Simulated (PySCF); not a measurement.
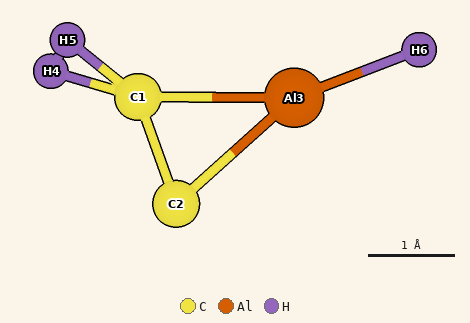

*The starting structure (ball-and-stick view, seen at a tilt; atoms are numbered from 1 in the order of the input). Sticks mark near contacts.*

Bond lengths as drawn: Al–C 1.85 Å, Al–H 1.57 Å, C–C 1.37 Å, C–H 1.06 to 1.09 Å and H–H 0.51 Å.

## Geometry relaxation of C₂H₃Al

C₂H₃Al, computed with RKS PBE-D4/def2-SVP, density fitting (PySCF 2.14.0).

## Input file
```python
import json, numpy as np
from pyscf import gto, scf, dft, mp, cc
EV, BOHR = 27.211386245988, 0.529177210903
mol = gto.M(atom="""
C -0.664333 -0.483961 -0.305560
C 0.470448 0.153580 -0.723099
Al 0.207919 0.349362 1.100064
H -1.370611 -1.051030 -0.909482
H -1.297210 -1.316709 -0.477600
H 0.485373 0.819219 2.571566
""", basis="def2-svp", charge=0, spin=0, max_memory=4335, verbose=0)
def mean_field(mol, dm=None):
    mf = dft.RKS(mol, xc="pbe").density_fit()
    mf.conv_tol = 1e-9; mf.grids.level = 4
    mf.kernel(dm0=dm)
    if not mf.converged: mf = mf.newton().run(mf.mo_coeff, mf.mo_occ)
    assert mf.converged
    return mf
def d4(mol):
    from pyscf.dispersion.dftd4 import DFTD4Dispersion
    real = gto.M(atom=[(mol.atom_pure_symbol(i), mol.atom_coord(i)) for i in range(6)], unit='B', charge=mol.charge, spin=None, basis='def2-svp', verbose=0)
    r = DFTD4Dispersion(real, xc="pbe", atm=True).get_dispersion(grad=True); return r["energy"], r["gradient"]
def energy_and_gradient(mol, dm=None):
    mf = mean_field(mol, dm); e, g = d4(mol)
    return mf, (mf.e_tot + e) * EV, (mf.nuc_grad_method().kernel()[:6] + g) * EV / BOHR
out = {}
# rational-function steps on a BFGS-updated Hessian; the first Hessian (eV/A^2) comes from GFN2-xTB
H = np.load("h0.npy"); x = mol.atom_coords(unit="A").ravel(); dm = old = None; trust = 0.2; steps = []
for it in range(90):
    mol.set_geom_(x.reshape(-1, 3), unit="A"); mf, e, g = energy_and_gradient(mol, dm); g = g.ravel(); dm = mf.make_rdm1()
    print(f"relax step {it + 1}: E = {e:.6f} eV, largest force component {abs(g).max():.4f} eV/A", flush=True); steps.append([e, x.reshape(-1, 3).tolist(), (-g).reshape(-1, 3).tolist()])
    if abs(g).max() < 0.03: out['converged'] = True; break
    if old is not None:
        s, z = x - old[0], g - old[1]
        if s @ z > 1e-8: H = H + np.outer(z, z) / (s @ z) - np.outer(H @ s, H @ s) / (s @ H @ s)
        trust = max(0.03, trust / 2) if e > old[2] + 1e-4 else min(0.35, trust * 1.3)
    w, V = np.linalg.eigh(H); w = np.maximum(abs(w), 0.08); f = V.T @ g; M = np.diag(np.append(w, 0.0)); M[-1, :-1] = M[:-1, -1] = f
    dx = V @ (-f / (w - np.linalg.eigvalsh(M)[0])); big = np.linalg.norm(dx.reshape(-1, 3), axis=1).max(); dx *= min(1, trust / big)
    old = (x, g, e); x = x + dx
out.update(energy=e, forces=steps[-1][2], positions=steps[-1][1], steps=steps)
out['s2'] = mf.spin_square()[0]; out['nelec'] = mol.nelec
print(f"Total energy {out['energy']:.6f} eV, <S^2> {out['s2']:.4f}")
json.dump(out, open("out.json", "w"), default=float)
```

Launch command:
```bash
OMP_NUM_THREADS=2 python run.py
```

## Log
```
relax step 1: E = -8697.911421 eV, largest force component 24.1419 eV/A
relax step 2: E = -8701.443864 eV, largest force component 7.7062 eV/A
relax step 3: E = -8702.412533 eV, largest force component 3.5399 eV/A
relax step 4: E = -8703.248536 eV, largest force component 1.5430 eV/A
relax step 5: E = -8703.818826 eV, largest force component 1.9508 eV/A
relax step 6: E = -8704.034403 eV, largest force component 2.4232 eV/A
relax step 7: E = -8704.073273 eV, largest force component 2.6861 eV/A
relax step 8: E = -8704.174272 eV, largest force component 1.4358 eV/A
relax step 9: E = -8704.335260 eV, largest force component 0.7536 eV/A
relax step 10: E = -8704.385375 eV, largest force component 0.9618 eV/A
relax step 11: E = -8704.396455 eV, largest force component 0.6374 eV/A
relax step 12: E = -8704.413800 eV, largest force component 0.2033 eV/A
relax step 13: E = -8704.418887 eV, largest force component 0.1540 eV/A
relax step 14: E = -8704.422133 eV, largest force component 0.1370 eV/A
relax step 15: E = -8704.423998 eV, largest force component 0.0585 eV/A
relax step 16: E = -8704.424335 eV, largest force component 0.0291 eV/A
```

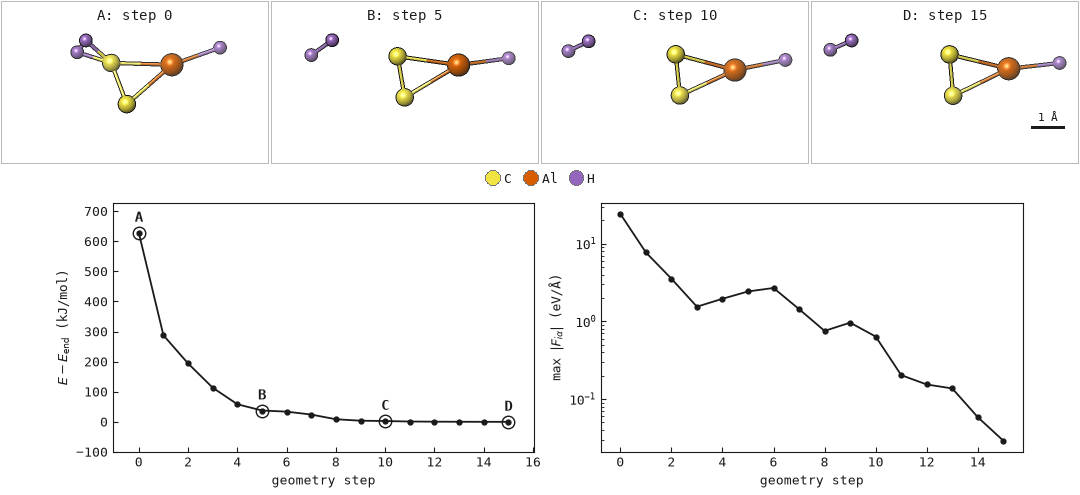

*Frames of the relaxation (ball-and-stick view, seen on its broad side) above the curves, on which the letters mark them (the first geometry is step 0 here and step 1 in the log).*

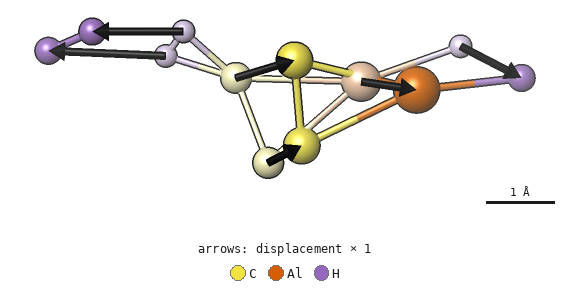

*Start (faint) and end (solid) with the displacements as black arrows, at true length (ball-and-stick view, seen on its broad side). The two geometries are laid on each other by the best rigid fit.*

The energy falls by 628.4 kJ/mol in 15 geometry steps. Largest force component: 24 eV/Å at the start, 0.029 eV/Å at the end. The atom that moves furthest after the best rigid fit is H4 (1.74 Å). Largest moves by element: H 1.74 Å, C 0.96 Å, Al 0.83 Å. Distances before and after: C1–H4 1.089 → 3.663 Å, C1–H5 1.060 → 3.022 Å, H4–H5 0.512 → 0.769 Å, C1–C2 1.367 → 1.288 Å. Bonds break: C1–H4 (1.09 → 3.66 Å), C1–H5 (1.06 → 3.02 Å). Among the angles that change: C1–Al3–C2 43.3° → 39.7°. (Atoms are counted from 1 in the order of the input.)

```
Total energy -8704.424335 eV, <S^2> 0.0000
```

## Trajectory as extended XYZ (Å, eV, eV/Å), 16 frames, from step=1 to step=16
```
6
Properties=species:S:1:pos:R:3:forces:R:3 step=1 energy=-8697.91142
C    -0.6643   -0.4840   -0.3056    5.3911   5.8284   5.7006
C     0.4704    0.1536   -0.7231    0.2065  -0.5273  -3.0736
Al    0.2079    0.3494    1.1001   -0.6142   0.1584   1.3788
H    -1.3706   -1.0510   -0.9095   -5.9459  10.9363 -24.1419
H    -1.2972   -1.3167   -0.4776    1.0059 -16.3425  19.9560
H     0.4854    0.8192    2.5716   -0.0435  -0.0534   0.1801
6
Properties=species:S:1:pos:R:3:forces:R:3 step=2 energy=-8701.44386
C    -0.6319   -0.4616   -0.1232    2.4158   2.0969  -0.1571
C     0.4213    0.0980   -0.7918   -0.4348  -0.1145   0.4847
Al    0.2554    0.4257    1.1326    0.8412   0.8438   0.8963
H    -1.4076   -1.0529   -1.0698   -2.3197   3.1450  -7.7062
H    -1.2991   -1.3638   -0.5075   -0.5025  -6.0581   6.0479
H     0.4935    0.8251    2.6157    0.0004   0.0872   0.4347
6
Properties=species:S:1:pos:R:3:forces:R:3 step=3 energy=-8702.41253
C    -0.5740   -0.4530   -0.1906    0.9960   1.3626   3.0166
C     0.4634    0.1330   -0.7336    1.1396   0.7540  -0.4603
Al    0.2573    0.4808    1.2103   -0.1747  -0.3312  -0.3868
H    -1.4419   -1.0808   -1.2103   -1.4390   0.5071  -3.5399
H    -1.3434   -1.4563   -0.5829   -0.4548  -2.2628   1.7206
H     0.4705    0.8471    2.7633   -0.0673  -0.0296  -0.3502
6
Properties=species:S:1:pos:R:3:forces:R:3 step=4 energy=-8703.24854
C    -0.5520   -0.4781   -0.0465    1.5430   1.0973   1.1227
C     0.4248    0.1740   -0.6399    0.1306   0.2539   1.0458
Al    0.3396    0.4488    1.3326   -0.2396  -0.2523  -0.9462
H    -1.5361   -1.1082   -1.4534   -0.8833  -1.0119  -0.4989
H    -1.4018   -1.4962   -0.7532   -0.6233  -0.1194  -0.8248
H     0.5571    0.9306    2.8166    0.0725   0.0324   0.1018
6
Properties=species:S:1:pos:R:3:forces:R:3 step=5 energy=-8703.81883
C    -0.4488   -0.5457    0.0592    0.5208   0.4507   0.7170
C     0.5343    0.1548   -0.4127    0.0405   0.2726   0.7152
Al    0.2143    0.5024    1.4898    0.2771  -0.4325  -0.8093
H    -1.6077   -1.1120   -1.7960   -0.2351  -1.2539   1.1746
H    -1.4779   -1.4876   -1.0230   -0.4795   0.8321  -1.9508
H     0.6174    0.9590    2.9394   -0.1235   0.1313   0.1537
6
Properties=species:S:1:pos:R:3:forces:R:3 step=6 energy=-8704.03440
C    -0.4301   -0.5466    0.1813   -0.4471  -0.5754   0.5198
C     0.4967    0.2230   -0.2435    0.8031   0.5230   0.0092
Al    0.3957    0.2646    1.6717   -0.0915   0.5792   0.0492
H    -1.6706   -1.0573   -2.1187    0.1810  -1.2628   2.0638
H    -1.5296   -1.4230   -1.3227   -0.4812   1.1130  -2.4232
H     0.5701    1.0108    3.0895    0.0360  -0.3768  -0.2188
6
Properties=species:S:1:pos:R:3:forces:R:3 step=7 energy=-8704.07327
C    -0.3903   -0.5808    0.2862    2.0814   2.5869  -1.5284
C     0.3954    0.4227   -0.1696   -2.0620  -2.6861   1.0967
Al    0.3674    0.3796    1.7177    0.0385   0.0854   0.3507
H    -1.6900   -1.0571   -2.2723    0.4767  -1.1375   1.8807
H    -1.4703   -1.4360   -1.5189   -0.6308   1.0465  -2.0719
H     0.6213    0.7439    3.2148    0.0963   0.1046   0.2720
6
Properties=species:S:1:pos:R:3:forces:R:3 step=8 energy=-8704.17427
C    -0.3628   -0.5947    0.3664   -1.1256  -0.8266   0.2090
C     0.5731    0.1359   -0.0763    1.1510   0.8676  -1.0144
Al    0.3531    0.5603    1.7012    0.0328  -0.4287   0.8097
H    -1.7306   -0.9727   -2.3670    0.1602  -0.6802   1.3044
H    -1.5989   -1.2983   -1.6191   -0.2623   0.6398  -1.4358
H     0.5998    0.6418    3.2526    0.0437   0.4281   0.1269
6
Properties=species:S:1:pos:R:3:forces:R:3 step=9 energy=-8704.33526
C    -0.4341   -0.5835    0.2744   -0.5692  -0.3281   0.7113
C     0.5649    0.1384   -0.0558    0.7251   0.5612  -0.0989
Al    0.2802    0.3387    1.8110    0.0966  -0.1560  -0.4841
H    -1.6565   -0.9736   -2.3802    0.0036  -0.3957   0.5690
H    -1.5507   -1.2930   -1.6602   -0.1277   0.3457  -0.7536
H     0.6294    0.8448    3.2679   -0.1287  -0.0272   0.0562
6
Properties=species:S:1:pos:R:3:forces:R:3 step=10 energy=-8704.38537
C    -0.4020   -0.5584    0.3002    0.9618   0.6960   0.0317
C     0.6460    0.1768    0.0470   -0.8408  -0.6142   0.1233
Al    0.2899    0.2658    1.8953   -0.0273  -0.0614  -0.1481
H    -1.6197   -0.8801   -2.5468   -0.0293  -0.2037   0.2307
H    -1.5499   -1.2137   -1.8454   -0.0291   0.1873  -0.3296
H     0.4682    0.6808    3.4055   -0.0357  -0.0037   0.0920
6
Properties=species:S:1:pos:R:3:forces:R:3 step=11 energy=-8704.39646
C    -0.3918   -0.5902    0.4049   -0.2245  -0.2014   0.0131
C     0.5922    0.1580    0.0632    0.3407   0.1823  -0.4635
Al    0.3864    0.3033    1.9025   -0.1614   0.0015   0.6374
H    -1.6725   -0.8870   -2.6274   -0.0621   0.0306  -0.2081
H    -1.5794   -1.1908   -1.9332    0.0284  -0.0395   0.1553
H     0.4952    0.6785    3.4450    0.0787   0.0267  -0.1345
6
Properties=species:S:1:pos:R:3:forces:R:3 step=12 energy=-8704.41380
C    -0.4013   -0.5845    0.4027   -0.0944  -0.0572   0.1942
C     0.5870    0.1747    0.0903    0.2033   0.1346  -0.1853
Al    0.3686    0.2485    1.9527   -0.0780  -0.0698   0.0814
H    -1.7038   -0.8333   -2.6804   -0.0558   0.0293  -0.1839
H    -1.6064   -1.1484   -1.9913    0.0308  -0.0336   0.1440
H     0.5853    0.6165    3.4800   -0.0059  -0.0028  -0.0501
6
Properties=species:S:1:pos:R:3:forces:R:3 step=13 energy=-8704.41889
C    -0.3907   -0.5731    0.4120    0.1099   0.0972   0.1540
C     0.5985    0.2004    0.1216   -0.0222  -0.0278  -0.0135
Al    0.3659    0.2047    1.9950   -0.0604  -0.0567  -0.1179
H    -1.7154   -0.7885   -2.7414   -0.0332  -0.0225  -0.0538
H    -1.6195   -1.1139   -2.0525    0.0173   0.0219   0.0282
H     0.5908    0.5503    3.5226   -0.0115  -0.0120   0.0034
6
Properties=species:S:1:pos:R:3:forces:R:3 step=14 energy=-8704.42213
C    -0.3732   -0.5798    0.4475    0.1370   0.1206   0.0263
C     0.6111    0.2016    0.1563   -0.1075  -0.0915  -0.0465
Al    0.3690    0.1912    2.0277   -0.0067  -0.0386  -0.0198
H    -1.7418   -0.7621   -2.8070   -0.0166  -0.0543   0.0349
H    -1.6444   -1.0837   -2.1135    0.0098   0.0564  -0.0455
H     0.6088    0.5162    3.5539   -0.0161   0.0074   0.0511
6
Properties=species:S:1:pos:R:3:forces:R:3 step=15 energy=-8704.42400
C    -0.3598   -0.5741    0.4746    0.0562   0.0456   0.0132
C     0.6133    0.2192    0.1835   -0.0412  -0.0373   0.0585
Al    0.3817    0.1574    2.0669   -0.0129  -0.0042  -0.0574
H    -1.7536   -0.7266   -2.8746   -0.0177  -0.0332   0.0022
H    -1.6547   -1.0500   -2.1836    0.0167   0.0369  -0.0031
H     0.6011    0.4588    3.6056   -0.0012  -0.0080  -0.0130
6
Properties=species:S:1:pos:R:3:forces:R:3 step=16 energy=-8704.42433
C    -0.3533   -0.5838    0.4899   -0.0189  -0.0174  -0.0224
C     0.6177    0.2082    0.1937    0.0169   0.0074  -0.0149
Al    0.3810    0.1645    2.0728   -0.0019   0.0048   0.0192
H    -1.7564   -0.7339   -2.8905   -0.0188  -0.0252  -0.0102
H    -1.6573   -1.0486   -2.1961    0.0193   0.0291   0.0117
H     0.5953    0.4768    3.6077    0.0034   0.0013   0.0169
```

## Results in brief

| quantity | value |
| --- | --- |
| outcome | converged |
| total energy | −8704.4243 eV |
| largest force (length of the vector) at the end | 0.037 eV/Å |
| hardware | 2 threads of Arm Neoverse V1, 23 GiB of memory available, shared host |
| wall time | 54 s (CPU time 99 s) |
| peak memory | 0.61 GiB |
